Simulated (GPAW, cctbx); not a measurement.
# What bonds do to a routine refinement of MgF₂

MgF₂ in the tetragonal space group P4₂/mnm, with a = 4.672 Å and c = 3.075 Å. X-ray intensities were simulated from a PBE density from GPAW (a 550 eV cutoff and 4 × 4 × 6 k-points), with known thermal motion and noise (60,000 counts for the strongest reflection, and 0.5 % on top), and then refined in cctbx with spherical atoms, as is usual. The goodness of fit tells how far the misfit exceeds the noise, for three ranges of the data; d is the spacing of the reflecting planes.

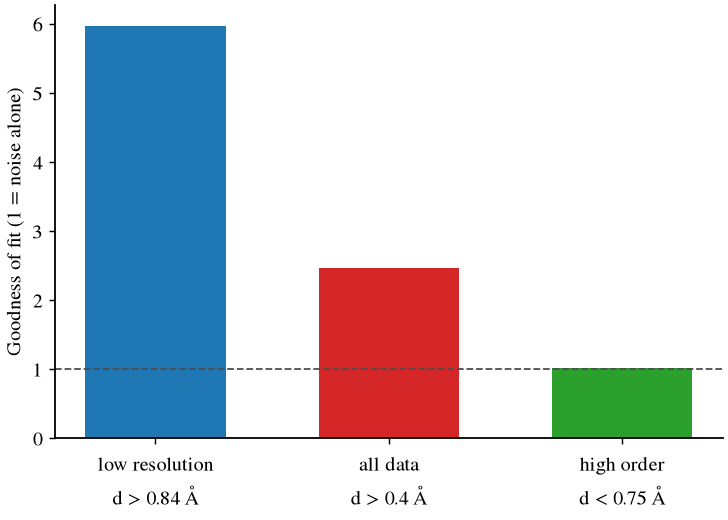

With the low-resolution data alone the goodness of fit is 6.0, with the high-order data 1.0. Electrons moved by bonding scatter mostly to low angles, and spherical atoms can't follow them there. In all three fits the displacement parameters stay within 5 % or three standard uncertainties of the true ones.

```
          data  unique reflections  goodness of fit  R1 (%)
low resolution                  43             5.97    0.92
      all data                 326             2.47    1.01
    high order                 269             1.01    1.03
```

Run times and hardware (MgF2), on shared hosts:

| program | run | level | atoms | k-mesh | cutoff | hardware | runs | wall time |
| --- | --- | --- | --- | --- | --- | --- | --- | --- |
| GPAW | SCF and density | PBE | 6 | 6×4×4 | 550 eV | 4 MPI ranks of Arm Neoverse V1 | 1 | 14 s |
| cctbx | simulated reflections | – | – | – | – | 1 thread of Arm Neoverse V1 | 1 | 0.28 s |
| cctbx | refinement | – | – | – | – | 1 thread of Arm Neoverse V1 | 3 | 0.37 to 0.39 s each |

Each time is that of one step. Some steps read the files of earlier runs, which need not all be listed here.
